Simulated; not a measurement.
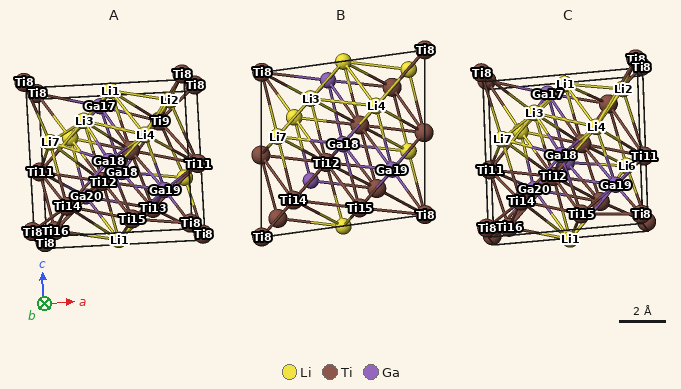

3 geometries from one relaxation of crystalline Li7Ti9Ga4 (a generated structure, set up in P1) (coarse preliminary run), in shuffled order. A ball-and-stick model of the cell of the calculation, reduced to other axes, seen along the b axis. Lengths and directions refer to the drawn axes.

Case: elements placed on the bcc lattice at random.

Method: DFT r2SCAN, scalar-relativistic, plane waves, PAW. Settings: plane-wave cutoff 500 eV; k-point mesh 2 × 2 × 2; occupations gaussian; smearing width 0.1 eV; mesh shifted by (0.5, 0.5, 0.5); no spin polarisation; cell and atoms relaxed; force threshold 0.04 eV/Å; at most 50 steps.

Q: Order the frames from highest to lowest energy.

A: B, C, A. They are steps 0, 3, 13, at +3.796 eV per cell of the calculation, +0.346 eV per cell of the calculation relative to the last. The largest move relative to the cell is that of a Ti atom, 0.62 Å along [0 −3 1]. Largest moves by element: Ti 0.62 Å, Li 0.43 Å, Ga 0.32 Å. Cell: a 7.293 → 7.105 Å (−2.6 %), b 7.293 → 7.240 Å (−0.7 %), c 7.293 → 6.568 Å (−9.9 %), α 80.9° → 88.4°, β 80.9° → 88.9°, γ 80.9° → 72.6°. Volume −14.0 %. Among the contacts that change: Li–Ti 3.362 → 4.336 Å, Li–Li 3.368 → 2.434 Å, Ti–Ti 3.397 → 2.727 Å, Ga–Ti 3.397 → 2.733 Å. New near contacts form, among them: Ga–Ti (3.35 → 2.73 Å), Ga–Ti (3.36 → 2.76 Å), Li–Li (3.37 → 2.43 Å). The space group stays P1 (No. 1). After 10 accepted moves (13 points after the start) the energy has fallen by 3.796 eV per cell of the calculation. Largest force component: 1.2 eV/Å at the start, 0.022 eV/Å at the end. Pressure: −8.43 GPa at the start and −0.04 GPa at the end. The line search rejected the trial steps at points 6, 9 of the run, counted from 0. The SCF was repeated once at an unchanged geometry on a basis and grid sized afresh for the cell, which shifted the energy by 8.6 meV per cell of the calculation at most. Cost: 7.2 min on 4 threads of Arm Neoverse V2, on a shared host, peak memory 1.7 GiB.

Limits of the set-up: the k-point mesh may be coarse for a cell with partly filled bands.
